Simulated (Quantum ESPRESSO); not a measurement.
**BaZrO3, cubic perovskite: the electronic dielectric constant against change of volume**

How does ε∞, from linear response (ph.x, fixed occupations, ions clamped), follow the change of volume? The symmetry of the cell is held, so distortions that would lower it, which this phase may prefer, aren't tested.

Calculated with Quantum ESPRESSO 7.5, PBEsol, GBRV 1.5 ultrasoft potentials, cutoff 680 eV, Fermi–Dirac smearing 0.02 eV, k-mesh 7×7×7, no spin polarisation, no spin-orbit coupling.

Reference cell, relaxed at zero pressure with PBEsol (Pm-3m): a = 4.1841 Å, b = 4.1841 Å, c = 4.1841 Å, α = 90.00°, β = 90.00°, γ = 90.00°.

```
atom       x       y       z
  Ba  0.0000  0.0000  0.0000
  Zr  0.5000  0.5000  0.5000
   O  0.5000  0.5000  0.0000
   O  0.5000  0.0000  0.5000
   O  0.0000  0.5000  0.5000
```

```csv
change of volume (%),V (Å³/atom),ε∞,gap (eV)
−6,13.771,4.950,3.289
−2,14.357,4.940,3.206
0,14.650,4.938,3.163
2,14.942,4.938,3.121
4,15.235,4.941,3.078
6,15.528,4.945,3.035
```

**Question.** Give the ε∞ and the long-wavelength refractive index at x = -4, a row left out above (x is the first column).

Least squares with ε = e0 + e1 x + e2 x² gives e0 = 4.9380, e1 = −0.00040714 and e2 = 0.0002649. At x = -4 this is 4.944, so n = √ε = 2.223. The run itself gives 4.944, so the estimate misses by 0.000, a rounding's worth.

Along the table the mean ε∞ doesn't follow the smallest gap simply. Semilocal functionals tend to give ε∞ too large, the k-mesh wasn't converged for it (a zone-centred mesh of this size overestimates it where the gap is small), and polar lattice vibrations add to the static constant, which isn't calculated here.

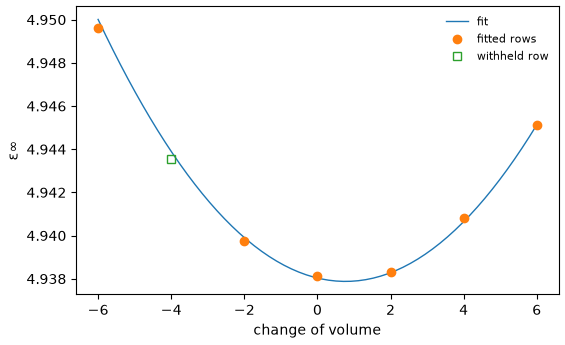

The fitted law, the rows behind it and the withheld row.

Measured cost of this study's runs, whether or not they are used above (Quantum ESPRESSO's pw.x, PBEsol, BaZrO3, 5 atoms, k-mesh 7×7×7, cutoff 680.3 eV), all on 8 MPI ranks of Arm Neoverse V1, shared host:

| run | runs | wall time |
| --- | --- | --- |
| cell relaxation | 1 | 18 s |
| relaxation of atoms, bands at fixed density and linear response | 7 | 85 to 99 s each |

[Logs are printed without paths, hosts, clocks, repeated set-up lines and the standing remarks that a program may print on its own settings, such as how far it seeks lower states.]
